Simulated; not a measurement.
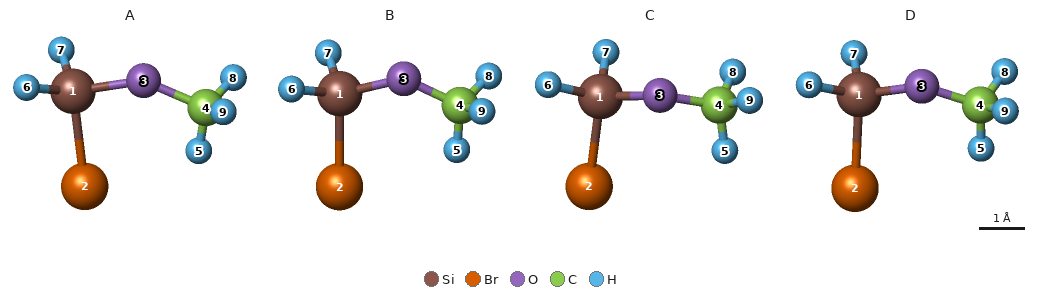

4 geometries from one relaxation of CH5BrOSi, in shuffled order. A ball-and-stick model, seen from a free direction.

The run was meant to prepare an end point of a later path (reaction) calculation, from a guessed geometry; whether the relaxed structure still is that end point isn't judged here.

Method: RKS PBE-D4/def2-SVP. Settings: no spin polarisation; force threshold 0.03 eV/Å; at most 50 steps.

**Order the frames from highest to lowest energy.**

A, B, D, C. They are steps 0, 3, 4, 14, at +52.9 kJ/mol, +5.03 kJ/mol, +2.44 kJ/mol relative to the last. The largest move after the best rigid fit is that of H7, 0.56 Å. Largest moves by element: H 0.56 Å, O 0.49 Å, Br 0.37 Å, Si 0.21 Å, C 0.16 Å. Among the contacts that change: O3–C4 1.528 → 1.419 Å, Si1–O3 1.741 → 1.666 Å, Si1–Br2 2.295 → 2.250 Å, C4–H5 1.096 → 1.114 Å. Among the angles between lasting bonds that change: Si1–O3–C4 139.0° → 124.2°, Br2–Si1–O3 99.2° → 111.0°, O3–C4–H5 104.1° → 111.6°. Among other motions, groups turn about O3–C4 by about 45°, Si1–O3 by about 40°. Over 11 accepted moves (14 points after the start) the energy falls by 52.9 kJ/mol. Largest force component: 3.2 eV/Å at the start, 0.026 eV/Å at the end. The line search rejected the trial steps at points 6, 8, 10 of the run, counted from 0. The forces were under the threshold at step 7 (counted from 0), but the run went on from there. The run took 25 s on 2 threads of Arm Neoverse V2, with other jobs on the host, peak memory 0.15 GiB.
